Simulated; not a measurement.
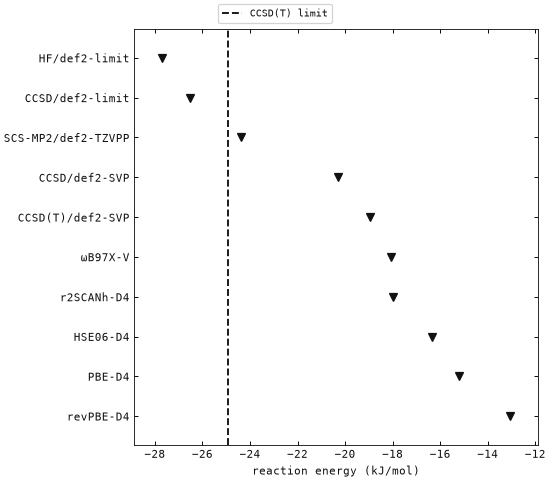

Electronic reaction energy of Si₄H₁₀ ([SiH3][SiH2][SiH2][SiH3]) + SnH₄ ([SnH4]) → SnSi₂H₈ ([SiH3][SiH2][SnH3]) + Si₂H₆ ([SiH3][SiH3]) (SMILES in brackets) at several levels (functionals in def2-TZVPP unless a basis is named), isolated molecules at PBE0-D4 triple-zeta geometries, minima by their frequencies, no zero-point or thermal terms. The line is frozen-core CCSD(T) at the basis limit (MP2 extrapolated from triple and quadruple zeta, plus CCSD(T) less MP2 in a smaller set). The distance of SCS-MP2/def2-TZVPP, CCSD/def2-SVP and CCSD(T)/def2-SVP to the limit includes basis error. Core potentials past Kr. The limit lies 5.5 kJ/mol from CCSD(T)/def2-TZVPP, so the line itself is uncertain by a part of that.

Q: What range do the values span, the line included?

A: From −27.7 kJ/mol (HF/def2-limit) to −13.1 kJ/mol (revPBE-D4).

Q: Give the values.

A:
```
             level  kJ/mol  less CCSD(T) limit
     HF/def2-limit   −27.7                −2.8
   CCSD/def2-limit   −26.5                −1.6
SCS-MP2/def2-TZVPP   −24.4                 0.6
     CCSD/def2-SVP   −20.3                 4.6
  CCSD(T)/def2-SVP   −18.9                 6.0
           ωB97X-V   −18.1                 6.9
        r2SCANh-D4   −18.0                 6.9
          HSE06-D4   −16.3                 8.6
            PBE-D4   −15.2                 9.7
         revPBE-D4   −13.1                11.9
     CCSD(T) limit   −24.9                 0.0
```

Note: outer-core shells are correlated without core-valence functions, which makes the correlated values less sure; spin-orbit coupling is left out, and with Sn it can shift these values; one conformer of each flexible molecule.
